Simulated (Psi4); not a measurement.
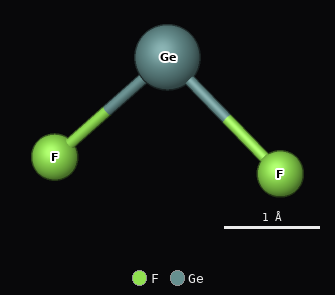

*The input geometry (ball-and-stick view, seen at a tilt). Sticks mark near contacts.*

Bond lengths as drawn: F–Ge 1.74 Å.

GeF₂: single-point calculation

System: GeF₂, SMILES [F][Ge][F].
Method: HF/def2-TZVP, RHF (Psi4 1.11).

The geometry comes from this level: PBE0-D4/def2-TZVP.

**Input file (job.in)**
```
memory 1600 mb

molecule molecule1 {
  0 1
  F     -0.675900    -1.101800    -0.497500
  Ge     0.637500    -0.295200     0.320200
  F      0.027600     1.332100     0.164100
  symmetry c1
}

set globals {
  basis     def2-TZVP
  reference rhf
  scf_type  df
  guess     core
}

energy("hf")
print_variables()
```

Launch command:
```bash
psi4 -n 1 job.in job.out
```

**Output**
```
Psi4 1.11 release

   => Loading Basis Set <=

    Name: DEF2-TZVP
    Role: ORBITAL
    Keyword: BASIS

         ---------------------------------------------------------
                                   SCF
                              RHF Reference
                        1 Threads,   1525 MiB Core
         ---------------------------------------------------------

  ==> Geometry <==

    Molecular point group: c1
    Full point group: Cs

    Geometry (in Angstrom), charge = 0, multiplicity = 1:

       Center              X                  Y                   Z               Mass
    ------------   -----------------  -----------------  -----------------  -----------------
         F           -1.179438767877    -0.950421019536     0.000000000000    18.998403162730
         GE           0.365695937142    -0.139979687084    -0.000000000000    73.921177761000
         F           -0.243453153324     1.495070127320     0.000000000000    18.998403162730

  Running in c1 symmetry.

  Rotational constants: A =      0.50496  B =      0.25883  C =      0.17112 [cm^-1]
  Rotational constants: A =  15138.21072  B =   7759.39511  C =   5129.94062 [MHz]
  Nuclear repulsion =  191.062717603408373

  Charge       = 0
  Multiplicity = 1
  Electrons    = 50
  Nalpha       = 25
  Nbeta        = 25

  ==> Algorithm <==

  SCF Algorithm Type is DF.
  DIIS enabled.
  MOM disabled.
  Fractional occupation disabled.
  Guess Type is CORE.
  Energy threshold   = 1.00e-06
  Density threshold  = 1.00e-06
  Integral threshold = 1.00e-12

  ==> Primary Basis <==

  Basis Set: DEF2-TZVP
    Blend: DEF2-TZVP
    Number of shells: 38
    Number of basis functions: 110
    Number of Cartesian functions: 127
    Spherical Harmonics?: true
    Max angular momentum: 3

   => Loading Basis Set <=

    Name: (DEF2-TZVP AUX)
    Role: JKFIT
    Keyword: DF_BASIS_SCF

  ==> Integral Setup <==

  DFHelper Memory: AOs need 0.041 GiB; user supplied 1.118 GiB.
  SCF_SUBTYPE=INCORE selected. In-core MEM_DF algorithm will be used.
  Using in-core AOs.

  ==> MemDFJK: Density-Fitted J/K Matrices <==

    J tasked:                   Yes
    K tasked:                   Yes
    wK tasked:                   No
    Memory [MiB]:              1144
    Algorithm:                 Core
    Schwarz Cutoff:           1E-12
    Mask sparsity (%):       2.1322
    Fitting Condition:        1E-10

   => Auxiliary Basis Set <=

  Basis Set: (DEF2-TZVP AUX)
    Blend: DEF2-UNIVERSAL-JKFIT
    Number of shells: 110
    Number of basis functions: 420
    Number of Cartesian functions: 557
    Spherical Harmonics?: true
    Max angular momentum: 5

  Minimum eigenvalue in the overlap matrix is 7.8201478675E-03.
  Reciprocal condition number of the overlap matrix is 1.9068916552E-03.
    Using symmetric orthogonalization.

  ==> Pre-Iterations <==

  SCF Guess: Core (One-Electron) Hamiltonian.

   -------------------------------------------------------
    Irrep   Nso     Nmo     Nalpha   Nbeta   Ndocc  Nsocc
   -------------------------------------------------------
     A        110     110      25      25      25       0
   -------------------------------------------------------
    Total     110     110      25      25      25       0
   -------------------------------------------------------

  ==> Iterations <==

                           Total Energy        Delta E     RMS |[F,P]|

   @DF-RHF iter   1: -2134.37048082862884   -2.13437e+03   8.12049e-02 ADIIS/DIIS
   @DF-RHF iter   2: -1973.29866793429119    1.61072e+02   1.40944e-01 ADIIS
   @DF-RHF iter   3: -2271.26291330566119   -2.97964e+02   2.83261e-02 ADIIS/DIIS
   @DF-RHF iter   4: -2273.04862207735414   -1.78571e+00   2.67334e-02 ADIIS/DIIS
   @DF-RHF iter   5: -2274.38102104783093   -1.33240e+00   2.13352e-03 ADIIS/DIIS
   @DF-RHF iter   6: -2274.41368254826466   -3.26615e-02   3.24202e-04 ADIIS/DIIS
   @DF-RHF iter   7: -2274.41508529320572   -1.40274e-03   1.69090e-04 ADIIS/DIIS
   @DF-RHF iter   8: -2274.41526130481907   -1.76012e-04   8.70302e-05 DIIS
   @DF-RHF iter   9: -2274.41529605109054   -3.47463e-05   2.80764e-05 DIIS
   @DF-RHF iter  10: -2274.41530126286580   -5.21178e-06   1.04768e-05 DIIS
   @DF-RHF iter  11: -2274.41530209515531   -8.32290e-07   2.98297e-06 DIIS
   @DF-RHF iter  12: -2274.41530221068933   -1.15534e-07   5.78278e-07 DIIS
  Energy and wave function converged.

  ==> Post-Iterations <==

    Orbital Energies [Eh]
    ---------------------

    Doubly Occupied:

       1A   -405.302779     2A    -52.205952     3A    -46.293720
       4A    -46.292327     5A    -46.291664     6A    -26.269404
       7A    -26.269386     8A     -7.251619     9A     -5.227361
      10A     -5.223043    11A     -5.220384    12A     -1.712699
      13A     -1.709212    14A     -1.701149    15A     -1.697251
      16A     -1.692495    17A     -1.556286    18A     -1.528669
      19A     -0.757911    20A     -0.666616    21A     -0.652836
      22A     -0.642887    23A     -0.620267    24A     -0.610750
      25A     -0.431957

    Virtual:

      26A      0.016357    27A      0.111745    28A      0.148217
      29A      0.334832    30A      0.347200    31A      0.348584
      32A      0.360485    33A      0.377992    34A      0.417517
      35A      0.437315    36A      0.515869    37A      0.542775
      38A      0.746145    39A      0.758642    40A      0.827209
      41A      0.849710    42A      0.853727    43A      0.886683
      44A      1.038133    45A      1.045556    46A      1.054998
      47A      1.100272    48A      1.175911    49A      1.175926
      50A      1.183726    51A      1.232712    52A      1.273831
      53A      1.285588    54A      1.291909    55A      1.321546
      56A      1.570020    57A      1.589819    58A      2.275202
      59A      2.307681    60A      2.328097    61A      2.382887
      62A      2.593904    63A      2.615036    64A      2.646207
      65A      2.689999    66A      2.773584    67A      2.786598
      68A      2.933746    69A      2.952771    70A      3.000067
      71A      3.041082    72A      3.138039    73A      3.735734
      74A      3.737399    75A      3.752070    76A      3.818845
      77A      3.924391    78A      3.965423    79A      4.192423
      80A      4.358369    81A      4.442826    82A      4.456300
      83A      5.369379    84A      6.014734    85A      7.397842
      86A      7.399471    87A      7.414525    88A      7.416065
      89A      7.416675    90A      7.418126    91A      7.420474
      92A      7.432152    93A      7.445121    94A      7.455808
      95A      7.457148    96A      7.468823    97A      7.503795
      98A      7.508957    99A      8.893159   100A      8.915283
     101A      8.919744   102A      8.937424   103A      9.089843
     104A      9.118905   105A      9.148389   106A      9.253641
     107A      9.453648   108A      9.515413   109A     58.637738
     110A     58.746291

    Final Occupation by Irrep:
              A
    DOCC [    25 ]
    NA   [    25 ]
    NB   [    25 ]

  @DF-RHF Final Energy: -2274.41530221068933

   => Energetics <=

    Nuclear Repulsion Energy =            191.0627176034083732
    One-Electron Energy =               -3555.2992851324156618
    Two-Electron Energy =                1089.8212653183184102
    Total Energy =                      -2274.4153022106893332

Computation Completed

Properties will be evaluated at   0.000000,   0.000000,   0.000000 [a0]

Properties computed using the SCF density matrix

 Multipole Moments:

 ------------------------------------------------------------------------------------
     Multipole            Electronic (a.u.)      Nuclear  (a.u.)        Total (a.u.)
 ------------------------------------------------------------------------------------

 L = 1.  Multiply by 2.5417464519 to convert [e a0] to [Debye]
 Dipole X            :          3.0787956           -2.0857990            0.9929966
 Dipole Y            :         -1.1785928            0.7983941           -0.3801987
 Dipole Z            :         -0.0000000            0.0000000           -0.0000000
 Magnitude           :                                                    1.0632936

 ------------------------------------------------------------------------------------

	total time  =          1 seconds =       0.02 minutes

  Variable Map:
  ----------------------------------------------------------------------------
  "CURRENT ENERGY"           =>   -2274.415302210689
  "CURRENT REFERENCE ENERGY" =>   -2274.415302210689
  "DD SOLVATION ENERGY"      =>       0.000000000000
  "HF KINETIC ENERGY"        =>    2274.212780736568
  "HF POTENTIAL ENERGY"      =>   -4548.628082947257
  "HF TOTAL ENERGY"          =>   -2274.415302210689
  "HF VIRIAL RATIO"          =>       2.000089051243
  "NUCLEAR REPULSION ENERGY" =>     191.062717603408
  "ONE-ELECTRON ENERGY"      =>   -3555.299285132416
  "PCM POLARIZATION ENERGY"  =>       0.000000000000
  "PE ENERGY"                =>       0.000000000000
  "SCF ITERATION ENERGY"     =>   -2274.415302210689
  "SCF ITERATIONS"           =>      12.000000000000
  "SCF TOTAL ENERGY"         =>   -2274.415302210689
  "TWO-ELECTRON ENERGY"      =>    1089.821265318318

  Array Variable Map:
  ----------------------------------------------------------------------------
  "CURRENT DIPOLE"           =>       0.992996602505 ... -0.000000000000 1 by 3
  "SCF DIPOLE"               =>       0.992996602505 ... -0.000000000000 1 by 3
  "SCF TOTAL ENERGIES"       =>   -2134.370480828629 ... -2274.415302210689 1 by 12

    Psi4 run time: 0:00:01.29
```

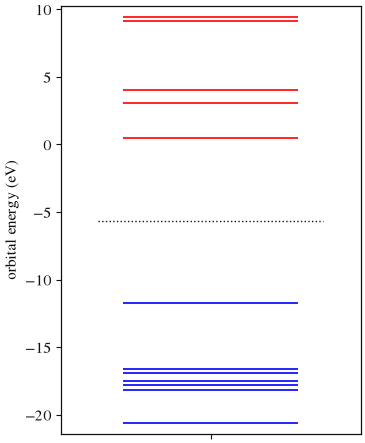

*Orbital energies near the frontier; the dotted line parts filled from empty levels, and levels within 0.02 eV of each other stand side by side.*

Highest filled −11.75 eV, lowest empty 0.45 eV, 12.20 eV apart.

**Key numbers**

```tsv
quantity	value
outcome	converged
total energy	−2274.415302 hartree
basis functions	110
HOMO	−11.75 eV
LUMO	0.45 eV
dipole moment	2.70 D
hardware	1 thread of Intel Xeon @ 3.00GHz (Skylake/Cascade Lake), 64 GiB of memory available, shared host
wall time	2.5 s
peak memory	0.23 GiB
```
